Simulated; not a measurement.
# free-standing square Fe monolayer, spacing 2.671 A: which magnetic order is lowest, part 2 of 2

A self-consistent run ends on one state, which hangs on the start. Several orders of free-standing square Fe monolayer, spacing 2.671 A are therefore started and their energies compared.

Plane-wave spin-polarised DFT; first run at LDA; each input names its own settings.

So far, largest site moment (μB): step 2 (start 1: ferro +) 3.07.

## 3. Run 2 (antiferro q=(1/2,1/2,0) +−)

Level of this step: LDA; plane-wave spin-polarised DFT, collinear, PAW, self-consistent single point; PAW set soft_1.

Wavevectors q are in fractions of the reciprocal vectors of the first cell as typed.

Opposed moments come next; the k mesh has the same density, so that energies compare.

This order needs a doubled cell of 2 atoms.

The input, input.yaml:

```yaml
crystal:
  lattice:
    - [5.342, 0.0, 0.0]
    - [2.671, 2.671, 0.0]
    - [0.0, 0.0, 14.0]
  atoms:
    - { symbol: Fe, position: [0.0, 0.0, 0.5], spin: 2.8 }
    - { symbol: Fe, position: [0.5, 0.0, 0.5], spin: -2.8 }
magnetization:
  spin_polarized: true
kpoints:
  mp_grid: { grid: [8, 16, 1] }
hamiltonian:
  xc: lda
  pseudopotentials: { kind: paw, paw: { folder: soft_1 }, xc_functional: pbe }
scf:
  occupations: { method: fermi_dirac, width: 0.05 }
  lower_state_search: "off"
checkpoint:
  write: ground.run
  compress: false
  write_wavefunctions: false
  write_every: 100000
```

Run with:

```bash
> dft run input.yaml --threads 4 --pin off --max-ram 8192MiB --backend cpu --events-out ev --progress --plain --runs-dir out
```

Numbers of over 12 decimals in the logs are rounded to 6 here.

Log:

```text
[...]
Crystal: 2 atoms, lattice volume = 199.759 Å³
Basis set: ecut = 420 eV, 3887 PW (Γ)
Bands: 23, of which v1, the nominal top of the filled ones, is band 16 counted from 1 (15 counted from 0)
Symmetry: 16 space group operations
[...]
k-points: 25 of 128
[...]
Starting moments: Σ|m| = 5.6 μB on 2 of 2 sites
Starting magnetic order: antiferromagnet; a translation exchanges its spin sublattices: spin-degenerate at every k-point
[...]
SCF iter   1: F=—  HF=-8833.672679 eV  |F-HF|=—  |Δ(HF+E_count)|=         —  Δρ=2.68e-2 (↑2.68e-2 ↓2.68e-2)  dr2=4.30e0  dr2_m=4.43e-1  M=0.000 μB ∫|m|=5.840 μB  β_m=1.00  ethr=3.10e-3  ⟨swp⟩=7.5  Hψ=2977  notcnv=0
[...]
SCF iter  20: F=-8833.078994 eV  HF=-8833.078994 eV  |F-HF|=1.82e-11  |Δ(HF+E_count)|=  6.29e-10  Δρ=5.48e-8 (↑5.48e-8 ↓5.48e-8)  dr2=4.44e-12  dr2_m=3.23e-12  M=0.000 μB ∫|m|=6.361 μB  ethr=1.44e-12  ⟨swp⟩=1.0  Hψ=1418  notcnv=0
SCF 1 converged in 20 iterations: F = -8833.078994 eV  dr2 = 4.44e-12
[...]
SCF converged after 20 iterations
an eigenvalue changed by more than its tolerance at an iteration that met the thresholds in force, so the SCF went on 1 time: the last check found none over its tolerance
Magnetization: 0.0000 μB (16.0000 up, 16.0000 down)
Absolute magnetization: 6.3610 μB (∫|ρ↑−ρ↓|, with the PAW one-centre terms)
[...]
Per-site moments (μB) at R_I (Å): [(2.955711, 1.1017875), (-2.955711, 1.1017875)]
Free energy (F): -8833.078994 eV
[...]
Internal energy: -8833.001150 eV  (E = F + TS)
E sigma→0 (E₀):  -8833.040072 eV
Entropy (-TS):   -0.077844 eV (-38.922 meV/atom)
Fermi energy:    -1.718054 eV
[...]
```

Wall time 5.8 s (4 threads of Arm Neoverse V2, shared host); peak memory 0.52 GiB.

Site moment by atom:

```
atom  site moment (μB)
 Fe1              2.96
 Fe2             -2.96
```

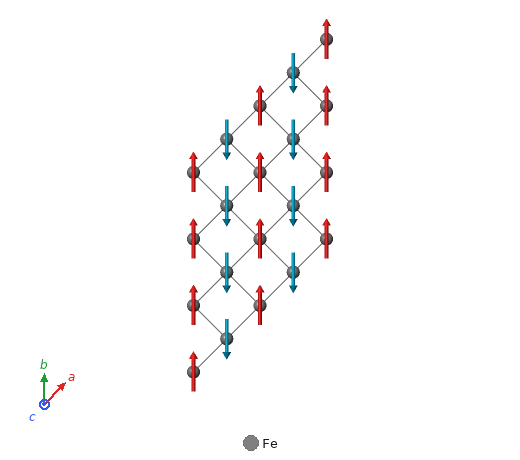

Site moment as arrows, the longest 2.96 μB. Up and down stand for the sign. Arrows give size and sign along the axis of quantisation, drawn up and down the page. The two directions have two colours. 2×3×1 cells are drawn. Some periodic images of atoms are drawn too.

The run ends antiferromagnetic, with moments up to 2.96 μB, 346 meV an atom above the first run in free energy.

## 4. Order 3, typed as antiferro q=(0,1/2,0) +−

A self-consistent run from these starting moments shows which magnetic state they lead to.

The cell is doubled to 2 atoms to hold this order.

This run holds the same structure in another cell (a 5.342 → 2.671 Å, b 3.777 → 5.342 Å, γ 45.0 → 90.0°).

input.yaml, the sections that differ from step 3:

```yaml
crystal:
  lattice:
    - [2.671, 0.0, 0.0]
    - [0.0, 5.342, 0.0]
    - [0.0, 0.0, 14.0]
  atoms:
    - { symbol: Fe, position: [0.0, 0.0, 0.5], spin: 2.8 }
    - { symbol: Fe, position: [0.0, 0.5, 0.5], spin: -2.8 }
kpoints:
  mp_grid: { grid: [16, 8, 1] }
# magnetization, hamiltonian, scf, checkpoint: as in step 3
```

Log:

```text
[...]
Crystal: 2 atoms, lattice volume = 199.759 Å³
Basis set: ecut = 420 eV, 3903 PW (Γ)
Bands: 23, of which v1, the nominal top of the filled ones, is band 16 counted from 1 (15 counted from 0)
Symmetry: 8 space group operations
[...]
k-points: 45 of 128
[...]
Starting moments: Σ|m| = 5.6 μB on 2 of 2 sites
[...]
Magnetization: 0.0000 μB (16.0000 up, 16.0000 down)
Absolute magnetization: 6.3449 μB (∫|ρ↑−ρ↓|, with the PAW one-centre terms)
[...]
Per-site moments (μB) at R_I (Å): [(2.973324, 1.1017875), (-2.973324, 1.1017875)]
Free energy (F): -8833.377169 eV
[...]
Internal energy: -8833.310639 eV  (E = F + TS)
E sigma→0 (E₀):  -8833.343904 eV
Entropy (-TS):   -0.066530 eV (-33.265 meV/atom)
Fermi energy:    -1.647472 eV
[...]
[key lines of the parts left out:]
SCF converged after 18 iterations
```

The job ended after 6.6 s (4 threads; peak memory 0.57 GiB).

Site moment by atom:

```
atom  site moment (μB)
 Fe1              2.97
 Fe2             -2.97
```

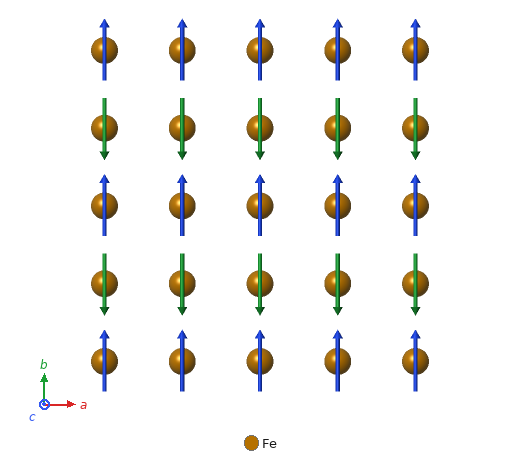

Site moment as arrows, the longest 2.97 μB. Up and down stand for the sign. Arrows give size and sign along the axis of quantisation, drawn up and down the page. The two directions have two colours. 4×2×1 cells are drawn. Some periodic images of atoms are drawn too.

The run ends antiferromagnetic, with moments up to 2.97 μB, 196 meV an atom above the first run in free energy.

## 5. Energies of the orders

Lowest of the starts tried; no proof of the ground state. Ranking, by row:

```
               typed order        final state  order kept  energy over the lowest (meV an atom)  energy (meV a magnetic atom)  largest moment (μB)  net moment (μB a cell)  atoms
                   ferro +      ferromagnetic         yes                                     0                             0                3.066                   3.161      1
  antiferro q=(0,1/2,0) +-  antiferromagnetic         yes                                 196.5                         196.5                2.973                       0      2
antiferro q=(1/2,1/2,0) +-  antiferromagnetic         yes                                 345.6                         345.6                2.956                       0      2
```

## 6. Against a Heisenberg model

Couplings from a run on the lowest state (constrained moments), the nearest shells, then any above a tenth of the largest J:

```
 pair  distance (Å)  mean J (meV)  range within the shell (meV)
Fe–Fe          2.67          37.8                             0
Fe–Fe          3.78          4.10                             0
```

With E = −Σ J e·e over ordered pairs, summed pair by pair out to 5.34 Å, the orders cost (meV a magnetic atom):

```
               typed order  self-consistent  from the couplings
                   ferro +              0.0                 0.0
  antiferro q=(0,1/2,0) +-            196.5               184.1
antiferro q=(1/2,1/2,0) +-            345.6               302.5
```

## 7. Summary of results

| Property | Result |
| --- | --- |
| lowest state found | ferromagnetic (typed ferro +) |
| largest site moment in that state | 3.07 μB |
| net moment a cell in that state | 3.16 μB |
| next state | antiferromagnetic, 196 meV a magnetic atom higher |

What this shows: Of the runs that finished, the ferromagnetic state from the start «ferro +» lies lowest, with moments up to 3.07 μB, 196 meV a magnetic atom below the next, an antiferromagnetic state. The moments on Fe change by no more than 4 % between the orders, so they keep their size. The couplings rank the orders as the self-consistent runs do; the largest miss is 43.1 meV, on an order at 346 meV.

**Limits.** Only free energies at a smearing of 0.05 eV are compared; with states at the Fermi level the differences shift at zero width. Only 3 distinct end states were reached, which is no proof of the ground state: further patterns and wavevectors are not in the ranking. The program's own search for lower states was off in the run that this rests on.

[Logs and program files are shortened in this print: banners, set-up blocks, solver, clock and traceback lines can be left out without a mark of their own.]

[Logs are printed without paths, hosts, clocks, repeated set-up lines and the standing remarks that a program may print on its own settings, such as how far it seeks lower states.]

[Hosts, paths, dates, database ids (printed as entryN), source tags and the programs' standing remarks are cut or masked in the printed files.]

[Where a cell is said to come from a database of computed structures, the database is the Materials Project.]
